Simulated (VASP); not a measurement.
**Geometry relaxation of SnGe18H3 (part 1 of 6)**

SnGe18H3 (slab, 66 atoms in the cell), computed with Kohn-Sham DFT of a periodic cell, r2SCAN, VASP PAW PBE potentials, minimal (VASP 6.6.1).

The run did not end well.

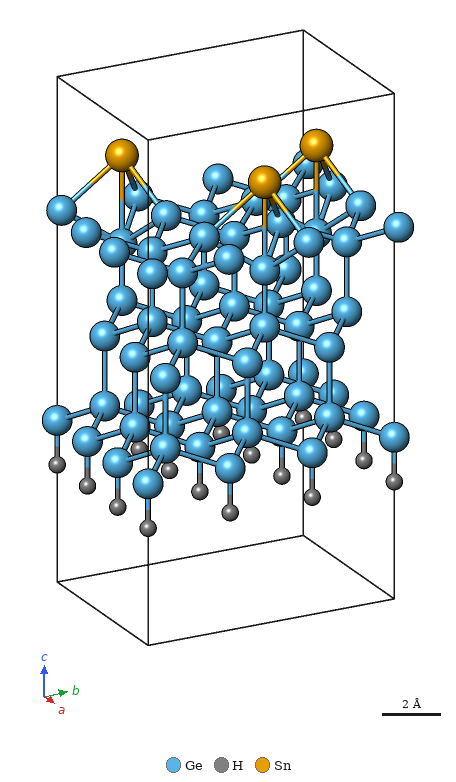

Fig. 1: The structure as given in the input (ball-and-stick view of the cell of the calculation, with the vacuum cut short, seen slightly off an axis). An atom can appear more than once, as a periodic image.

INCAR:
```
SYSTEM = SnGe18H3
PREC = Accurate
ENCUT = 300
EDIFF = 1E-6
ISMEAR = 0
SIGMA = 0.03
LREAL = .FALSE.
LASPH = .TRUE.
NELM = 80
ALGO = Normal
ISIF = 2
LWAVE = .FALSE.
LCHARG = .FALSE.
METAGGA = R2SCAN
LMIXTAU = .TRUE.
IBRION = 2
NSW = 40
EDIFFG = -0.02
KPAR = 2
```

KPOINTS:
```
regular mesh
0
G
  3 3 1
  0 0 0
```

POSCAR:
```
SnGe18H3
1.0
   12.0321289900      0.0000000000      0.0000000000
   -6.0160644900     10.4201293700      0.0000000000
    0.0000000000      0.0000000000     21.9281441400
Ge H Sn
54 9 3
Selective dynamics
Direct
    0.0076774500      0.0153549000      0.7035772900  T T T
    0.0076774500      0.3256558800      0.7035772900  T T T
   -0.0153549000      0.6589892200      0.7035772900  T T T
    0.3410107800     -0.0076774500      0.7035772900  T T T
    0.3179784300      0.3256558800      0.7035772900  T T T
    0.3410107800      0.6820215700      0.7035772900  T T T
    0.6513117700     -0.0076774500      0.7035772900  T T T
    0.6743441200      0.3486882300      0.7035772900  T T T
    0.6743441200      0.6589892200      0.7035772900  T T T
    0.1111111100      0.2222222200      0.6457209200  T T T
    0.1111111100      0.5555555600      0.6662424900  T T T
    0.1111111100      0.8888888900      0.6662424900  T T T
    0.4444444400      0.2222222200      0.6662424900  T T T
    0.4444444400      0.5555555600      0.6662424900  T T T
    0.4444444400      0.8888888900      0.6457209200  T T T
    0.7777777800      0.2222222200      0.6662424900  T T T
    0.7777777800      0.5555555600      0.6457209200  T T T
    0.7777777800      0.8888888900      0.6662424900  T T T
    0.1111111100      0.2222222200      0.5542381200  T T T
    0.1111111100      0.5555555600      0.5542381200  T T T
    0.1111111100      0.8888888900      0.5542381200  T T T
    0.4444444400      0.2222222200      0.5542381200  T T T
    0.4444444400      0.5555555600      0.5542381200  T T T
    0.4444444400      0.8888888900      0.5542381200  T T T
    0.7777777800      0.2222222200      0.5542381200  T T T
    0.7777777800      0.5555555600      0.5542381200  T T T
    0.7777777800      0.8888888900      0.5542381200  T T T
    0.2222222200      0.1111111100      0.5169033300  T T T
    0.2222222200      0.4444444400      0.5169033300  T T T
    0.2222222200      0.7777777800      0.5169033300  T T T
    0.5555555600      0.1111111100      0.5169033300  T T T
    0.5555555600      0.4444444400      0.5169033300  T T T
    0.5555555600      0.7777777800      0.5169033300  T T T
    0.8888888900      0.1111111100      0.5169033300  T T T
    0.8888888900      0.4444444400      0.5169033300  T T T
    0.8888888900      0.7777777800      0.5169033300  T T T
    0.2222222200      0.1111111100      0.4048989600  F F F
    0.2222222200      0.4444444400      0.4048989600  F F F
    0.2222222200      0.7777777800      0.4048989600  F F F
    0.5555555600      0.1111111100      0.4048989600  F F F
    0.5555555600      0.4444444400      0.4048989600  F F F
    0.5555555600      0.7777777800      0.4048989600  F F F
    0.8888888900      0.1111111100      0.4048989600  F F F
    0.8888888900      0.4444444400      0.4048989600  F F F
    0.8888888900      0.7777777800      0.4048989600  F F F
    0.0000000000      0.0000000000      0.3675641700  F F F
    0.0000000000      0.3333333300      0.3675641700  F F F
    0.0000000000      0.6666666700      0.3675641700  F F F
    0.3333333300      0.0000000000      0.3675641700  F F F
    0.3333333300      0.3333333300      0.3675641700  F F F
    0.3333333300      0.6666666700      0.3675641700  F F F
    0.6666666700      0.0000000000      0.3675641700  F F F
    0.6666666700      0.3333333300      0.3675641700  F F F
    0.6666666700      0.6666666700      0.3675641700  F F F
    0.0000000000      0.0000000000      0.2964227100  F F F
    0.0000000000      0.3333333300      0.2964227100  F F F
    0.0000000000      0.6666666700      0.2964227100  F F F
    0.3333333300      0.0000000000      0.2964227100  F F F
    0.3333333300      0.3333333300      0.2964227100  F F F
    0.3333333300      0.6666666700      0.2964227100  F F F
    0.6666666700      0.0000000000      0.2964227100  F F F
    0.6666666700      0.3333333300      0.2964227100  F F F
    0.6666666700      0.6666666700      0.2964227100  F F F
    0.1111111100      0.2222222200      0.7865756500  T T T
    0.4444444400      0.8888888900      0.7865756500  T T T
    0.7777777800      0.5555555600      0.7865756500  T T T
```

Launched with:
```bash
cat potpaw_PBE.64/Ge/POTCAR potpaw_PBE.64/H/POTCAR potpaw_PBE.64/Sn/POTCAR > POTCAR
mpirun -np 8 vasp_std > vasp.out
```

OSZICAR:
```
N       E                     dE             d eps       ncg     rms          rms(c)
DAV:   1     0.472299787288E+03    0.47230E+03   -0.59084E+04   928   0.765E+02
DAV:   2    -0.737587314759E+03   -0.12099E+04   -0.11717E+04  1192   0.171E+02
DAV:   3    -0.864511138212E+03   -0.12692E+03   -0.12538E+03  1072   0.606E+01
DAV:   4    -0.868990858077E+03   -0.44797E+01   -0.44423E+01  1240   0.114E+01
DAV:   5    -0.869116510019E+03   -0.12565E+00   -0.12536E+00  1240   0.184E+00    0.185E+01
DAV:   6    -0.870401868279E+03   -0.12854E+01   -0.91305E+00  1096   0.586E+00    0.116E+01
DAV:   7    -0.849657574648E+03    0.20744E+02   -0.47158E+00  1064   0.537E+00    0.265E+00
DAV:   8    -0.865981593783E+03   -0.16324E+02   -0.30964E+00   968   0.414E+00    0.127E+00
DAV:   9    -0.856013110915E+03    0.99685E+01   -0.53175E-01   976   0.202E+00    0.770E-01
DAV:  10    -0.856849141745E+03   -0.83603E+00   -0.19106E-01  1088   0.111E+00    0.340E-01
DAV:  11    -0.849529794539E+03    0.73193E+01   -0.34509E-01   960   0.169E+00    0.213E-01
DAV:  12    -0.843065444441E+03    0.64644E+01   -0.45471E-01   944   0.197E+00    0.227E-01
DAV:  13    -0.839466208336E+03    0.35992E+01   -0.21331E-01   960   0.145E+00    0.209E-01
DAV:  14    -0.836709220712E+03    0.27570E+01   -0.41886E-01   944   0.216E+00    0.136E-01
DAV:  15    -0.837302464730E+03   -0.59324E+00   -0.40920E-01   944   0.204E+00    0.898E-02
DAV:  16    -0.838271990655E+03   -0.96953E+00   -0.15988E-01   968   0.118E+00    0.930E-02
DAV:  17    -0.838408026841E+03   -0.13604E+00   -0.15394E-02   976   0.436E-01    0.789E-02
DAV:  18    -0.839015336954E+03   -0.60731E+00   -0.72681E-02   944   0.788E-01    0.731E-02
DAV:  19    -0.839698953961E+03   -0.68362E+00   -0.28735E-01   928   0.152E+00    0.976E-02
DAV:  20    -0.839737512533E+03   -0.38559E-01   -0.15647E-02  1056   0.336E-01    0.111E-01
DAV:  21    -0.839758768470E+03   -0.21256E-01   -0.94387E-03   960   0.301E-01    0.109E-01
DAV:  22    -0.839815774710E+03   -0.57006E-01   -0.12860E-02   960   0.377E-01    0.105E-01
DAV:  23    -0.839818533450E+03   -0.27587E-02   -0.30042E-03  1008   0.165E-01    0.127E-01
DAV:  24    -0.839785375481E+03    0.33158E-01   -0.56638E-02   928   0.706E-01    0.866E-02
DAV:  25    -0.839758299296E+03    0.27076E-01   -0.75033E-02   912   0.733E-01    0.136E-01
DAV:  26    -0.839785012188E+03   -0.26713E-01   -0.22879E-03  1024   0.135E-01    0.112E-01
DAV:  27    -0.839756179788E+03    0.28832E-01   -0.44517E-03   928   0.199E-01    0.118E-01
DAV:  28    -0.839767166069E+03   -0.10986E-01   -0.36540E-03   928   0.178E-01    0.696E-02
DAV:  29    -0.839771835817E+03   -0.46697E-02   -0.77919E-04  1040   0.697E-02    0.492E-02
DAV:  30    -0.839774845391E+03   -0.30096E-02   -0.17475E-04   976   0.352E-02    0.456E-02
DAV:  31    -0.839789199648E+03   -0.14354E-01   -0.11137E-03   984   0.890E-02    0.284E-02
DAV:  32    -0.839792941202E+03   -0.37416E-02   -0.20381E-04   960   0.405E-02    0.202E-02
DAV:  33    -0.839795098749E+03   -0.21575E-02   -0.53259E-05  1032   0.200E-02    0.182E-02
DAV:  34    -0.839798055317E+03   -0.29566E-02   -0.93826E-05   936   0.254E-02    0.158E-02
DAV:  35    -0.839805111815E+03   -0.70565E-02   -0.76410E-04   928   0.783E-02    0.850E-03
DAV:  36    -0.839810371906E+03   -0.52601E-02   -0.76594E-04  1016   0.732E-02    0.696E-03
DAV:  37    -0.839812413255E+03   -0.20413E-02   -0.37429E-04   936   0.552E-02    0.512E-03
DAV:  38    -0.839813218629E+03   -0.80537E-03   -0.22579E-04  1024   0.470E-02    0.499E-03
DAV:  39    -0.839813784518E+03   -0.56589E-03   -0.60371E-04   912   0.738E-02    0.619E-03
DAV:  40    -0.839813762939E+03    0.21579E-04   -0.22033E-05  1032   0.136E-02    0.616E-03
DAV:  41    -0.839813739175E+03    0.23764E-04   -0.74250E-06   936   0.900E-03    0.619E-03
DAV:  42    -0.839813724630E+03    0.14545E-04   -0.58719E-06   840   0.820E-03    0.486E-03
DAV:  43    -0.839813803987E+03   -0.79357E-04   -0.94946E-05   928   0.290E-02    0.295E-03
DAV:  44    -0.839813781963E+03    0.22024E-04   -0.19589E-05   928   0.139E-02    0.238E-03
DAV:  45    -0.839813780974E+03    0.98906E-06   -0.22389E-07   720   0.161E-03
   1 F= -.83981378E+03 E0= -.83980897E+03  d E =-.839814E+03
       N       E                     dE             d eps       ncg     rms          rms(c)
DAV:   1    -0.837094886422E+03    0.27189E+01   -0.25923E+02  1000   0.310E+01    0.609E+00
DAV:   2    -0.840973641735E+03   -0.38788E+01   -0.30673E+01  1056   0.858E+00    0.230E+00
DAV:   3    -0.841066757611E+03   -0.93116E-01   -0.12845E+00  1128   0.190E+00    0.203E+00
DAV:   4    -0.841035221637E+03    0.31536E-01   -0.11680E-01  1072   0.861E-01    0.102E+00
DAV:   5    -0.841026372651E+03    0.88490E-02   -0.68048E-02   992   0.629E-01    0.201E-01
DAV:   6    -0.841026940606E+03   -0.56795E-03   -0.33277E-02  1000   0.456E-01    0.169E-01
DAV:   7    -0.841024247345E+03    0.26933E-02   -0.93585E-03   968   0.288E-01    0.963E-02
DAV:   8    -0.841025060221E+03   -0.81288E-03   -0.46178E-03   976   0.205E-01    0.311E-02
DAV:   9    -0.841020900261E+03    0.41600E-02   -0.45769E-03   952   0.218E-01    0.135E-02
DAV:  10    -0.841019760631E+03    0.11396E-02   -0.92225E-04  1040   0.836E-02    0.869E-03
DAV:  11    -0.841018280954E+03    0.14797E-02   -0.10161E-03   968   0.973E-02    0.502E-03
DAV:  12    -0.841017087636E+03    0.11933E-02   -0.62755E-04   960   0.816E-02    0.400E-03
DAV:  13    -0.841016679231E+03    0.40841E-03   -0.61614E-04   960   0.693E-02    0.274E-03
DAV:  14    -0.841016003620E+03    0.67561E-03   -0.93131E-04   960   0.929E-02    0.182E-03
DAV:  15    -0.841015898880E+03    0.10474E-03   -0.39851E-04   960   0.579E-02    0.151E-03
DAV:  16    -0.841015932480E+03   -0.33599E-04   -0.14566E-04  1000   0.359E-02    0.992E-04
DAV:  17    -0.841016064180E+03   -0.13170E-03   -0.28724E-04   976   0.459E-02    0.892E-04
DAV:  18    -0.841016083131E+03   -0.18950E-04   -0.40608E-05  1000   0.193E-02    0.634E-04
DAV:  19    -0.841016107916E+03   -0.24785E-04   -0.28680E-05   936   0.150E-02    0.599E-04
DAV:  20    -0.841016120798E+03   -0.12882E-04   -0.74128E-06   904   0.780E-03    0.282E-04
DAV:  21    -0.841016122790E+03   -0.19924E-05   -0.83012E-06   912   0.953E-03    0.244E-04
DAV:  22    -0.841016125293E+03   -0.25025E-05   -0.46661E-06   864   0.679E-03    0.132E-04
DAV:  23    -0.841016125943E+03   -0.65014E-06   -0.20389E-06   736   0.497E-03
   2 F= -.84101613E+03 E0= -.84101114E+03  d E =-.120234E+01
       N       E                     dE             d eps       ncg     rms          rms(c)
DAV:   1    -0.842393552473E+03   -0.13774E+01   -0.79405E+01   968   0.161E+01    0.360E+00
DAV:   2    -0.843231731354E+03   -0.83818E+00   -0.67451E+00  1096   0.417E+00    0.109E+00
DAV:   3    -0.843252701298E+03   -0.20970E-01   -0.19371E-01  1192   0.819E-01    0.844E-01
DAV:   4    -0.843257743007E+03   -0.50417E-02   -0.37374E-02  1088   0.460E-01    0.258E-01
DAV:   5    -0.843264444623E+03   -0.67016E-02   -0.15943E-02  1024   0.278E-01    0.109E-01
DAV:   6    -0.843267503475E+03   -0.30589E-02   -0.36954E-03   992   0.149E-01    0.952E-02
DAV:   7    -0.843270612308E+03   -0.31088E-02   -0.18714E-03   976   0.106E-01    0.318E-02
DAV:   8    -0.843271186084E+03   -0.57378E-03   -0.11955E-03   984   0.929E-02    0.150E-02
DAV:   9    -0.843271713738E+03   -0.52765E-03   -0.19939E-04  1016   0.401E-02    0.940E-03
DAV:  10    -0.843272727101E+03   -0.10134E-02   -0.18693E-04  1000   0.270E-02    0.684E-03
DAV:  11    -0.843273335316E+03   -0.60821E-03   -0.10732E-04  1048   0.290E-02    0.528E-03
DAV:  12    -0.843273746598E+03   -0.41128E-03   -0.64197E-05  1016   0.187E-02    0.368E-03
DAV:  13    -0.843274166023E+03   -0.41943E-03   -0.97074E-05  1040   0.254E-02    0.181E-03
DAV:  14    -0.843274273513E+03   -0.10749E-03   -0.19137E-05  1032   0.107E-02    0.188E-03
DAV:  15    -0.843274397946E+03   -0.12443E-03   -0.19033E-05  1000   0.938E-03    0.950E-04
DAV:  16    -0.843274484176E+03   -0.86230E-04   -0.17981E-05   952   0.835E-03    0.106E-03
DAV:  17    -0.843274495313E+03   -0.11137E-04   -0.31213E-06   816   0.507E-03    0.499E-04
DAV:  18    -0.843274523615E+03   -0.28302E-04   -0.60710E-06   888   0.563E-03    0.244E-04
DAV:  19    -0.843274533108E+03   -0.94934E-05   -0.12057E-06   720   0.342E-03    0.104E-04
DAV:  20    -0.843274539075E+03   -0.59665E-05   -0.17159E-06   744   0.344E-03    0.932E-05
DAV:  21    -0.843274541393E+03   -0.23188E-05   -0.48410E-07   624   0.232E-03    0.728E-05
DAV:  22    -0.843274544607E+03   -0.32134E-05   -0.99634E-07   632   0.296E-03    0.398E-05
DAV:  23    -0.843274545616E+03   -0.10092E-05   -0.44321E-07   624   0.227E-03    0.412E-05
DAV:  24    -0.843274546208E+03   -0.59197E-06   -0.48805E-07   624   0.219E-03
   3 F= -.84327455E+03 E0= -.84327217E+03  d E =-.346077E+01
       N       E                     dE             d eps       ncg     rms          rms(c)
DAV:   1    -0.843495848769E+03   -0.22130E+00   -0.48760E+00   912   0.421E+00    0.833E-01
DAV:   2    -0.843552244880E+03   -0.56396E-01   -0.43596E-01  1080   0.114E+00    0.258E-01
DAV:   3    -0.843555147153E+03   -0.29023E-02   -0.17641E-02  1088   0.293E-01    0.155E-01
DAV:   4    -0.843558583969E+03   -0.34368E-02   -0.70731E-03   936   0.227E-01    0.708E-02
DAV:   5    -0.843558190532E+03    0.39344E-03   -0.21806E-03   944   0.126E-01    0.366E-02
DAV:   6    -0.843557630097E+03    0.56044E-03   -0.16703E-03   944   0.108E-01    0.191E-02
DAV:   7    -0.843556872630E+03    0.75747E-03   -0.62306E-04   928   0.824E-02    0.581E-03
DAV:   8    -0.843556840834E+03    0.31797E-04   -0.74886E-05  1072   0.305E-02    0.429E-03
DAV:   9    -0.843556464785E+03    0.37605E-03   -0.88579E-05   952   0.341E-02    0.181E-03
DAV:  10    -0.843556606223E+03   -0.14144E-03   -0.18094E-04   928   0.455E-02    0.107E-03
DAV:  11    -0.843556647091E+03   -0.40868E-04   -0.63385E-05   944   0.277E-02    0.792E-04
DAV:  12    -0.843556616507E+03    0.30584E-04   -0.26401E-05   952   0.178E-02    0.445E-04
DAV:  13    -0.843556379038E+03    0.23747E-03   -0.10201E-04   928   0.342E-02    0.559E-04
DAV:  14    -0.843556359302E+03    0.19737E-04   -0.77124E-06   976   0.100E-02    0.482E-04
DAV:  15    -0.843556291668E+03    0.67634E-04   -0.13252E-05   920   0.131E-02    0.418E-04
DAV:  16    -0.843556292035E+03   -0.36788E-06   -0.12709E-07   760   0.114E-03
   4 F= -.84355629E+03 E0= -.84355399E+03  d E =-.281746E+00
       N       E                     dE             d eps       ncg     rms          rms(c)
DAV:   1    -0.843584931943E+03   -0.28640E-01   -0.35375E+00   912   0.359E+00    0.702E-01
DAV:   2    -0.843626034608E+03   -0.41103E-01   -0.31491E-01  1080   0.968E-01    0.218E-01
DAV:   3    -0.843627928205E+03   -0.18936E-02   -0.12495E-02  1096   0.250E-01    0.131E-01
DAV:   4    -0.843630605834E+03   -0.26776E-02   -0.53297E-03   968   0.202E-01    0.595E-02
DAV:   5    -0.843630311945E+03    0.29389E-03   -0.17636E-03   960   0.114E-01    0.310E-02
DAV:   6    -0.843629954402E+03    0.35754E-03   -0.15091E-03   960   0.104E-01    0.163E-02
DAV:   7    -0.843629219172E+03    0.73523E-03   -0.46179E-04   960   0.728E-02    0.504E-03
DAV:   8    -0.843629176189E+03    0.42983E-04   -0.58288E-05  1072   0.268E-02    0.375E-03
DAV:   9    -0.843629059727E+03    0.11646E-03   -0.69885E-05   960   0.303E-02    0.159E-03
DAV:  10    -0.843629192036E+03   -0.13231E-03   -0.17821E-04   960   0.447E-02    0.929E-04
DAV:  11    -0.843629150608E+03    0.41428E-04   -0.30430E-05   960   0.194E-02    0.708E-04
DAV:  12    -0.843629083034E+03    0.67574E-04   -0.18051E-05   936   0.150E-02    0.398E-04
DAV:  13    -0.843628771243E+03    0.31179E-03   -0.19834E-04   936   0.487E-02    0.522E-04
DAV:  14    -0.843628780847E+03   -0.96045E-05   -0.22623E-06   880   0.497E-03    0.478E-04
DAV:  15    -0.843628849673E+03   -0.68826E-04   -0.12717E-05   904   0.128E-02    0.600E-04
DAV:  16    -0.843628772108E+03    0.77565E-04   -0.32657E-05   928   0.210E-02    0.454E-04
DAV:  17    -0.843628886996E+03   -0.11489E-03   -0.14662E-04   936   0.371E-02    0.221E-04
DAV:  18    -0.843628914570E+03   -0.27575E-04   -0.72205E-06   968   0.922E-03    0.213E-04
DAV:  19    -0.843628922669E+03   -0.80983E-05   -0.12444E-06   704   0.429E-03    0.142E-04
DAV:  20    -0.843628939997E+03   -0.17329E-04   -0.16961E-05   920   0.136E-02    0.243E-04
DAV:  21    -0.843628940748E+03   -0.75078E-06   -0.77893E-07   672   0.335E-03
   5 F= -.84362894E+03 E0= -.84362665E+03  d E =-.354395E+00
       N       E                     dE             d eps       ncg     rms          rms(c)
DAV:   1    -0.843675799327E+03   -0.46859E-01   -0.87880E-01   928   0.184E+00    0.274E-01
DAV:   2    -0.843681461208E+03   -0.56619E-02   -0.52795E-02  1112   0.399E-01    0.105E-01
DAV:   3    -0.843681756556E+03   -0.29535E-03   -0.38015E-03  1008   0.138E-01    0.681E-02
DAV:   4    -0.843684274905E+03   -0.25183E-02   -0.94638E-04  1008   0.785E-02    0.236E-02
DAV:   5    -0.843683991203E+03    0.28370E-03   -0.65520E-04   968   0.716E-02    0.103E-02
DAV:   6    -0.843684340059E+03   -0.34886E-03   -0.26406E-04   960   0.455E-02    0.709E-03
DAV:   7    -0.843683692283E+03    0.64778E-03   -0.38650E-04   944   0.536E-02    0.243E-03
DAV:   8    -0.843683638860E+03    0.53422E-04   -0.80415E-05  1008   0.269E-02    0.181E-03
DAV:   9    -0.843683603490E+03    0.35371E-04   -0.19289E-05   944   0.137E-02    0.988E-04
DAV:  10    -0.843683606346E+03   -0.28569E-05   -0.22601E-04   928   0.389E-02    0.752E-04
DAV:  11    -0.843683634232E+03   -0.27886E-04   -0.62979E-05   960   0.223E-02    0.681E-04
DAV:  12    -0.843683703712E+03   -0.69480E-04   -0.18611E-05   912   0.115E-02    0.443E-04
DAV:  13    -0.843683719394E+03   -0.15682E-04   -0.73314E-05   928   0.242E-02    0.345E-04
DAV:  14    -0.843683778243E+03   -0.58850E-04   -0.15521E-05   904   0.997E-03    0.286E-04
DAV:  15    -0.843683784726E+03   -0.64821E-05   -0.10663E-05   872   0.101E-02    0.216E-04
DAV:  16    -0.843683834200E+03   -0.49474E-04   -0.33605E-05   920   0.150E-02    0.136E-04
DAV:  17    -0.843683851039E+03   -0.16839E-04   -0.82546E-06   872   0.924E-03    0.113E-04
DAV:  18    -0.843683864499E+03   -0.13460E-04   -0.47258E-06   832   0.645E-03    0.735E-05
DAV:  19    -0.843683879489E+03   -0.14990E-04   -0.52416E-06   832   0.741E-03    0.480E-05
DAV:  20    -0.843683883426E+03   -0.39370E-05   -0.76642E-07   680   0.304E-03    0.380E-05
DAV:  21    -0.843683890159E+03   -0.67329E-05   -0.13746E-06   680   0.387E-03    0.232E-05
DAV:  22    -0.843683891426E+03   -0.12675E-05   -0.31652E-07   664   0.200E-03    0.352E-05
DAV:  23    -0.843683892658E+03   -0.12314E-05   -0.25597E-07   608   0.177E-03    0.271E-05
DAV:  24    -0.843683893461E+03   -0.80353E-06   -0.18561E-07   600   0.154E-03
   6 F= -.84368389E+03 E0= -.84368158E+03  d E =-.549527E-01
```

Cost: the r2SCAN relaxation behind this (66 atoms in its input) was stopped at its time limit after 2.5 h of wall time on 8 MPI ranks of Intel Xeon 6975P-C (Granite Rapids). The host was shared with other jobs, which can slow a run.
